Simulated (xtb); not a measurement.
# Run report: C3H8B2, geometry relaxation (part 1 of 3)

- system: C3H8B2, SMILES BCBC=C
- method: GFN2-xTB (xtb 6.7.1)

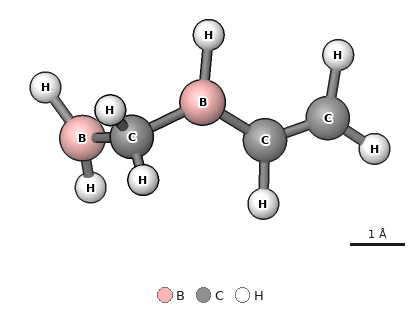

The input geometry (ball-and-stick view, seen at a tilt).

Input (mol.xyz)
```
13
start
B     -1.69192000     1.07216000     1.00817000
C     -0.58346000     0.00397000     1.37416000
B      0.49648000     0.09413000     0.29853000
C      0.50432000    -0.64097000    -0.98138000
C      1.38756000    -0.71047000    -1.90188000
H     -1.56199000     2.17686000     1.43546000
H     -2.47219000     0.66149000     0.31731000
H     -0.81760000    -0.90490000     1.44821000
H     -0.15269000     0.10352000     2.32961000
H      1.43380000     0.93582000     0.43131000
H     -0.36559000    -1.42211000    -1.22202000
H      2.33900000     0.00928000    -1.79722000
H      1.39673000    -1.33835000    -2.80526000
```

File .CHRG
```
0
```

File .UHF
```
0
```

Machine: 1 thread of Intel Xeon @ 2.70GHz, 189 GiB of memory available, shared host.

Command:
```bash
xtb mol.xyz --gfn 2 --ohess loose -P 1 > mol.out
```

Log
```
* xtb version 6.7.1
   ID    Z sym.   atoms
    1    5 B      1, 3
    2    6 C      2, 4, 5
    3    1 H      6-13

           -------------------------------------------------
          |                Calculation Setup                |
           -------------------------------------------------

          program call               : xtb mol.xyz --gfn 2 --ohess loose -P 1
          coordinate file            : mol.xyz
          omp threads                :                     1

           -------------------------------------------------
          |                 G F N 2 - x T B                 |
           -------------------------------------------------

      * Hamiltonian:
        H0-scaling (s, p, d)           1.850000    2.230000    2.230000
        zeta-weighting                 0.500000
      * Dispersion:
        s8                             2.700000
        a1                             0.520000
        a2                             5.000000
        s9                             5.000000
      * Repulsion:
        kExp                           1.500000    1.000000
        rExp                           1.000000
      * Coulomb:
        alpha                          2.000000
        third order                    shell-resolved
        anisotropic                    true
        a3                             3.000000
        a5                             4.000000
        cn-shift                       1.200000
        cn-exp                         4.000000
        max-rad                        5.000000

          ...................................................
          :                      SETUP                      :
          :.................................................:
          :  # basis functions                  28          :
          :  # atomic orbitals                  28          :
          :  # shells                           18          :
          :  # electrons                        26          :
          :  max. iterations                   250          :
          :  Hamiltonian                  GFN2-xTB          :
          :  restarted?                      false          :
          :  GBSA solvation                  false          :
          :  PC potential                    false          :
          :  electronic temp.          300.0000000     K    :
          :  accuracy                    1.0000000          :
          :  -> integral cutoff          0.2500000E+02      :
          :  -> integral neglect         0.1000000E-07      :
          :  -> SCF convergence          0.1000000E-05 Eh   :
          :  -> wf. convergence          0.1000000E-03 e    :
          :  Broyden damping             0.4000000          :
          :  net charge                          0          :
          :  unpaired electrons                  0          :
          ...................................................

 iter      E             dE          RMSdq      gap      omega  full diag
   1    -12.8044337 -0.128044E+02  0.895E+00    4.23       0.0  T
   2    -13.0687703 -0.264337E+00  0.617E+00    2.57       1.0  T
   3    -13.0684277  0.342512E-03  0.308E+00    3.10       1.0  T
   4    -13.0703581 -0.193033E-02  0.162E+00    2.97       1.0  T
   5    -13.1051520 -0.347939E-01  0.500E-01    3.00       1.0  T
   6    -13.1065075 -0.135555E-02  0.209E-01    3.13       1.0  T
   7    -13.1067767 -0.269201E-03  0.856E-02    3.07       1.0  T
   8    -13.1068549 -0.782166E-04  0.147E-02    3.08       1.9  T
   9    -13.1068550 -0.228507E-07  0.968E-03    3.09       2.9  T
  10    -13.1068558 -0.885998E-06  0.138E-03    3.08      20.1  T
  11    -13.1068559 -0.101720E-07  0.498E-04    3.08      55.6  T
  12    -13.1068559  0.155186E-09  0.304E-04    3.08      91.4  T

   *** convergence criteria satisfied after 12 iterations ***

         #    Occupation            Energy/Eh            Energy/eV
      -------------------------------------------------------------
         1        2.0000           -0.6139034             -16.7052
       ...           ...                  ...                  ...
         7        2.0000           -0.4700085             -12.7896
         8        2.0000           -0.4404620             -11.9856
         9        2.0000           -0.4351585             -11.8413
        10        2.0000           -0.4238936             -11.5347
        11        2.0000           -0.4157249             -11.3125
        12        2.0000           -0.4037296             -10.9860
        13        2.0000           -0.3900586             -10.6140 (HOMO)
        14                         -0.2767235              -7.5300 (LUMO)
        15                         -0.2342844              -6.3752
        16                         -0.1235830              -3.3629
        17                          0.0075775               0.2062
        18                          0.0733778               1.9967
       ...                                ...                  ...
        28                          0.7889749              21.4691
      -------------------------------------------------------------
                  HL-Gap            0.1133351 Eh            3.0840 eV
             Fermi-level           -0.3333910 Eh           -9.0720 eV

 SCC (total)                   0 d,  0 h,  0 min,  0.010 sec
 SCC setup                      ...        0 min,  0.000 sec (  1.135%)
 Dispersion                     ...        0 min,  0.000 sec (  0.877%)
 classical contributions        ...        0 min,  0.000 sec (  0.250%)
 integral evaluation            ...        0 min,  0.001 sec ( 13.011%)
 iterations                     ...        0 min,  0.006 sec ( 53.997%)
 molecular gradient             ...        0 min,  0.003 sec ( 29.259%)
 printout                       ...        0 min,  0.000 sec (  1.341%)

         :::::::::::::::::::::::::::::::::::::::::::::::::::::
         ::                     SUMMARY                     ::
         :::::::::::::::::::::::::::::::::::::::::::::::::::::
         :: total energy             -12.847996395921 Eh    ::
         :: gradient norm              0.277059823924 Eh/a0 ::
         :: HOMO-LUMO gap              3.084003939158 eV    ::
         ::.................................................::
         :: SCC energy               -13.106848355741 Eh    ::
         :: -> isotropic ES            0.039643701972 Eh    ::
         :: -> anisotropic ES          0.007223496850 Eh    ::
         :: -> anisotropic XC          0.006937433021 Eh    ::
         :: -> dispersion             -0.006431809194 Eh    ::
         :: repulsion energy           0.258851959821 Eh    ::
         :: add. restraining           0.000000000000 Eh    ::
         :: total charge              -0.000000000000 e     ::
         :::::::::::::::::::::::::::::::::::::::::::::::::::::

      -----------------------------------------------------------
     |                   =====================                   |
     |                        A N C O P T                        |
     |                   =====================                   |
     |               Approximate Normal Coordinate               |
     |                Rational Function Optimizer                |
      -----------------------------------------------------------
      -----------------------------------------------------------
     |                   =====================                   |
     |                        A N C O P T                        |
     |                   =====================                   |
     |               Approximate Normal Coordinate               |
     |                Rational Function Optimizer                |
      -----------------------------------------------------------

          ...................................................
          :                      SETUP                      :
          :.................................................:
          :   optimization level             loose          :
          :   max. optcycles                   200          :
          :   ANC micro-cycles                  20          :
          :   degrees of freedom                33          :
          :.................................................:
          :   RF solver                   davidson          :
          :   write xtbopt.log                true          :
          :   linear?                        false          :
          :   energy convergence         0.5000000E-04 Eh   :
          :   grad. convergence          0.4000000E-02 Eh/α :
          :   maxmium RF displ.          1.0000000          :
          :   Hlow (freq-cutoff)         0.1000000E-01      :
          :   Hmax (freq-cutoff)         5.0000000          :
          :   S6 in model hess.         20.0000000          :
          ...................................................

generating ANC from exact Hessian ...
Using Lindh-Hessian (1995)
 Shifting diagonal of input Hessian by    8.1079729260881157E-003
 Lowest  eigenvalues of input Hessian
    0.000000    0.000000    0.000000    0.000000    0.000000    0.000000
    0.010000    0.010485    0.012441    0.014557    0.018550    0.020635
    0.026534    0.035367    0.039316    0.044386    0.047649    0.067144
 Highest eigenvalues
    0.980471    1.157267    1.231818    1.329481    1.545833    2.031371

........................................................................
.............................. CYCLE    1 ..............................
........................................................................

 iter      E             dE          RMSdq      gap      omega  full diag
   1    -13.1068559 -0.131069E+02  0.308E-05    3.08       0.0  T
   2    -13.1068559 -0.122213E-11  0.181E-05    3.08    1528.7  T
   3    -13.1068559 -0.165201E-12  0.118E-05    3.08    2360.1  T
     SCC iter.                  ...        0 min,  0.002 sec
     gradient                   ...        0 min,  0.003 sec
 * total energy  :   -12.8479964 Eh     change       -0.1466443E-08 Eh
   gradient norm :     0.2770602 Eh/α   predicted     0.0000000E+00 (-100.00%)
   displ. norm   :     0.3408822 α      lambda       -0.7220151E-01
   maximum displ.:     0.1492568 α      in ANC's #21, #22, #23, ...

........................................................................
.............................. CYCLE    2 ..............................
........................................................................

 iter      E             dE          RMSdq      gap      omega  full diag
   1    -13.1065541 -0.131066E+02  0.587E-01    3.17       0.0  T
   2    -13.1068922 -0.338092E-03  0.323E-01    3.23       1.0  T
   3    -13.1067288  0.163387E-03  0.193E-01    3.20       1.0  T
   4    -13.1069169 -0.188026E-03  0.730E-02    3.21       1.0  T
   5    -13.1069742 -0.573349E-04  0.219E-02    3.21       1.3  T
   6    -13.1069750 -0.780452E-06  0.852E-03    3.21       3.3  T
   7    -13.1069755 -0.465300E-06  0.261E-03    3.21      10.6  T
   8    -13.1069755 -0.647908E-08  0.134E-03    3.21      20.7  T
   9    -13.1069755 -0.133453E-07  0.334E-04    3.21      83.0  T
  10    -13.1069755 -0.336495E-09  0.993E-05    3.21     279.4  T
     SCC iter.                  ...        0 min,  0.004 sec
     gradient                   ...        0 min,  0.003 sec
 * total energy  :   -12.8938561 Eh     change       -0.4585970E-01 Eh
   gradient norm :     0.0894224 Eh/α   predicted    -0.4029567E-01 ( -12.13%)
   displ. norm   :     0.2241142 α      lambda       -0.1431303E-01
   maximum displ.:     0.1171711 α      in ANC's #21, #23, #31, ...

........................................................................
.............................. CYCLE    3 ..............................
........................................................................

 iter      E             dE          RMSdq      gap      omega  full diag
   1    -13.1147775 -0.131148E+02  0.449E-01    3.30       0.0  T
   2    -13.1148454 -0.678895E-04  0.267E-01    3.33       1.0  T
   3    -13.1147010  0.144422E-03  0.128E-01    3.31       1.0  T
   4    -13.1148553 -0.154330E-03  0.371E-02    3.32       1.0  T
   5    -13.1148698 -0.144585E-04  0.107E-02    3.32       2.6  T
   6    -13.1148701 -0.293242E-06  0.413E-03    3.32       6.7  T
   7    -13.1148702 -0.732268E-07  0.152E-03    3.32      18.3  T
   8    -13.1148702 -0.634453E-08  0.681E-04    3.32      40.7  T
   9    -13.1148702 -0.346563E-08  0.264E-04    3.32     105.1  T
     SCC iter.                  ...        0 min,  0.003 sec
     gradient                   ...        0 min,  0.003 sec
 * total energy  :   -12.9014713 Eh     change       -0.7615243E-02 Eh
   gradient norm :     0.0162447 Eh/α   predicted    -0.7515970E-02 (  -1.30%)
   displ. norm   :     0.1018726 α      lambda       -0.8380949E-03
   maximum displ.:     0.0609062 α      in ANC's #7, #20, #1, ...

........................................................................
.............................. CYCLE    4 ..............................
........................................................................

 iter      E             dE          RMSdq      gap      omega  full diag
   1    -13.1113671 -0.131114E+02  0.223E-01    3.31       0.0  T
   2    -13.1113686 -0.153682E-05  0.136E-01    3.32       1.0  T
   3    -13.1113674  0.127317E-05  0.140E-02    3.31       2.0  T
   4    -13.1113691 -0.176591E-05  0.611E-03    3.32       4.5  T
   5    -13.1113692 -0.825320E-07  0.317E-03    3.32       8.8  T
   6    -13.1113693 -0.746297E-07  0.702E-04    3.32      39.5  T
   7    -13.1113693 -0.449006E-08  0.299E-04    3.32      92.6  T
     SCC iter.                  ...        0 min,  0.003 sec
     gradient                   ...        0 min,  0.003 sec
 * total energy  :   -12.9019204 Eh     change       -0.4490126E-03 Eh
   gradient norm :     0.0083546 Eh/α   predicted    -0.4233962E-03 (  -5.71%)
   displ. norm   :     0.1097031 α      lambda       -0.3720989E-03
   maximum displ.:     0.0543913 α      in ANC's #6, #5, #1, ...

........................................................................
.............................. CYCLE    5 ..............................
........................................................................

 iter      E             dE          RMSdq      gap      omega  full diag
   1    -13.1098885 -0.131099E+02  0.181E-01    3.31       0.0  T
   2    -13.1098894 -0.842486E-06  0.109E-01    3.32       1.0  T
   3    -13.1098875  0.191098E-05  0.132E-02    3.31       2.1  T
   4    -13.1098898 -0.238587E-05  0.460E-03    3.31       6.0  T
   5    -13.1098899 -0.256495E-07  0.255E-03    3.32      10.9  T
   6    -13.1098899 -0.344650E-07  0.545E-04    3.32      50.9  T
   7    -13.1098899 -0.183030E-08  0.237E-04    3.32     116.9  T
     SCC iter.                  ...        0 min,  0.003 sec
     gradient                   ...        0 min,  0.003 sec
 * total energy  :   -12.9019073 Eh     change        0.1301834E-04 Eh
   gradient norm :     0.0078990 Eh/α   predicted    -0.1882859E-03 (*******%)
   displ. norm   :     0.0551924 α      lambda       -0.2757031E-03
   maximum displ.:     0.0302705 α      in ANC's #7, #5, #6, ...
```

The xtb run behind this (13 atoms in its input) took 0.68 s on one thread of Intel Xeon at 2.7 GHz. The machine was shared with other jobs, which can slow a run.
